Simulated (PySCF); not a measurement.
## Core-level calculation of C$_{2}$H$_{6}$Ge$_{2}$

C$_{2}$H$_{6}$Ge$_{2}$, SMILES [GeH3][C]#[C][GeH3], computed with delta-SCF UKS PBE0, pcX-2 on the ionised atom, pcseg-1 elsewhere, spin-free X2C (PySCF 2.14.0).

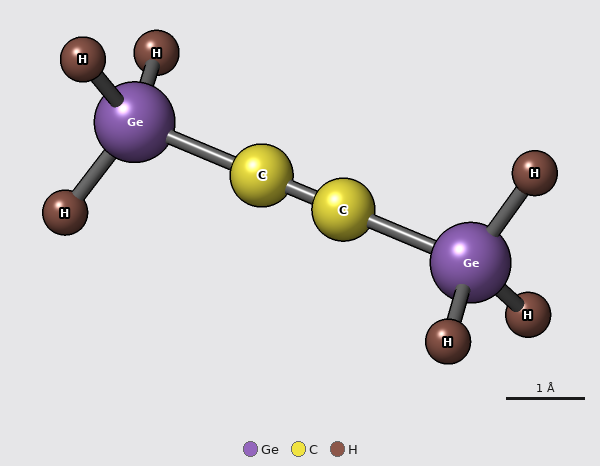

*The input geometry (ball-and-stick view, seen at a tilt). Sticks mark near contacts.*

Bond lengths as drawn: C–C 1.22 Å, C–Ge 1.90 Å and Ge–H 1.54 Å.

Key numbers

```tsv
quantity	value
outcome	converged
hardware	1 CPU thread, shared host
wall time	8.8 s
peak memory	0.46 GiB
```

The input
```
{"job": {"kind": "xps", "xc": "PBE0"}, "charge": 0, "multiplicity": 1}
Ge     2.356529    -0.232647     0.234495
C      0.462383    -0.117936     0.113904
C     -0.756029    -0.045446     0.035716
Ge    -2.650058     0.068459    -0.088527
H      2.751335    -1.694745     0.487133
H      2.833567     0.651200     1.396392
H      2.966339     0.259173    -1.086515
H     -3.257471    -0.268053     1.281195
H     -3.034621     1.496828    -0.500977
H     -3.137780    -0.935210    -1.143551
```

The first line tells a small driver script what to run in PySCF; the rest is the geometry in Å.

Launched with:
```bash
OMP_NUM_THREADS=1 python <driver script> task.json out
```

Log
```
ground state, core basis on atom 1 (C), 143 functions
  cycle   1  E = -4267.09313037  |g| = 3.65e-01
  cycle   2  E = -4267.07851851  |g| = 4.09e-01
  cycle   3  E = -4267.12777435  |g| = 5.40e-02
  cycle   4  E = -4267.12798144  |g| = 4.95e-02
  cycle   5  E = -4267.12858896  |g| = 8.73e-03
  cycle   6  E = -4267.12861292  |g| = 8.70e-04
  cycle   7  E = -4267.12861100  |g| = 9.90e-05
  E(ground) = -4267.13431322 Eh
hole in C 1s of atom 1
  cycle   1  E = -4255.90434166  |g| = 1.52e+00
  cycle   2  E = -4254.81067656  |g| = 1.99e+00
  cycle   3  E = -4256.35962764  |g| = 5.23e-01
  cycle   4  E = -4256.43452289  |g| = 3.38e-01
  cycle   5  E = -4256.48793431  |g| = 7.16e-02
  cycle   6  E = -4256.49171757  |g| = 8.57e-03
  cycle   7  E = -4256.49189851  |g| = 5.51e-03
  cycle   8  E = -4256.49201535  |g| = 3.33e-03
  cycle   9  E = -4256.49207192  |g| = 8.05e-04
  cycle  10  E = -4256.49207286  |g| = 2.06e-04
  E(ion) = -4256.49778089 Eh   <S^2> = 0.8056   hole on atom = 1.000   binding energy = 289.435 eV
```

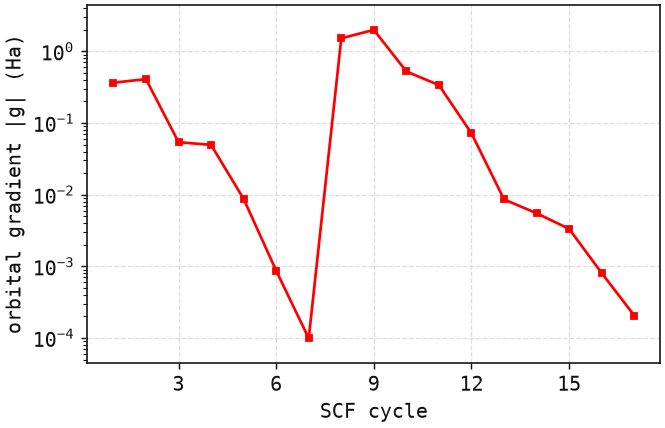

*Convergence of the self-consistent field: orbital gradient |g| against the SCF cycle.*

All cycles printed in the log are drawn one after another.

Hardware used: one thread of Arm Neoverse V1. The machine was shared with other jobs.
